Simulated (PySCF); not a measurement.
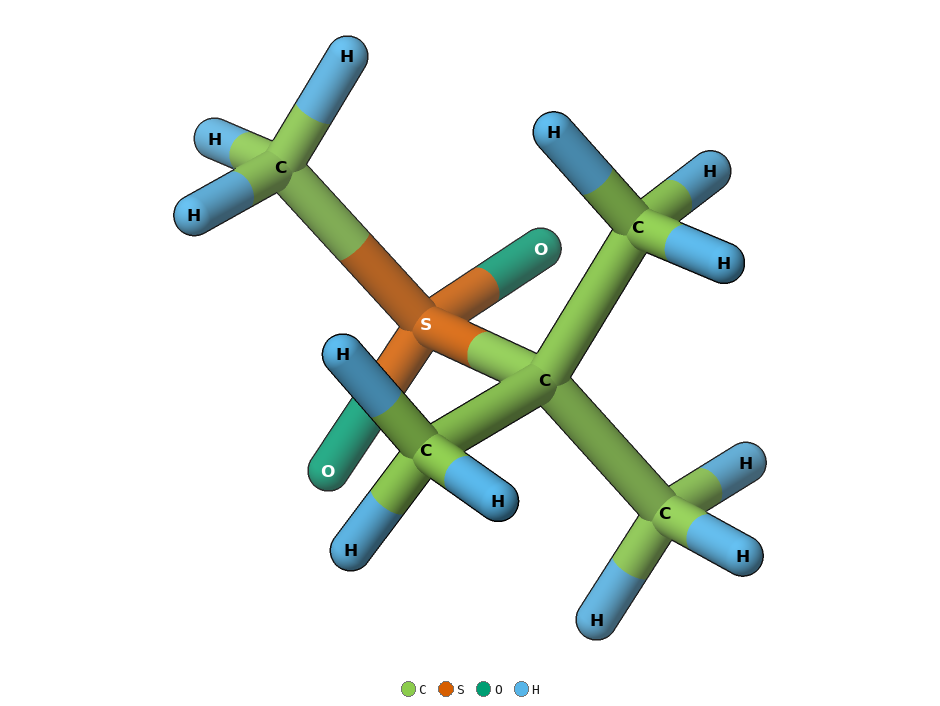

Simulated data, not a measurement (program: PySCF).

Rendered structure (stick style).

Give the formula.

Answer. C₅H₁₂O₂S, 20 atoms: 5 carbon, 12 hydrogen, 2 oxygen and 1 sulfur.

Write the SMILES.

Answer. CC(C)(C)S(C)(=O)=O

Name some functional groups or characteristic bonds that it holds.

Answer. Among them: sulfone.

Does it have rings?

Answer. It has no ring.

Timing: the PBE0-D3(BJ)/def2-SVP geometry optimisation behind this (20 atoms in its input) took 3.2 min of wall time on one thread (processor not recorded).
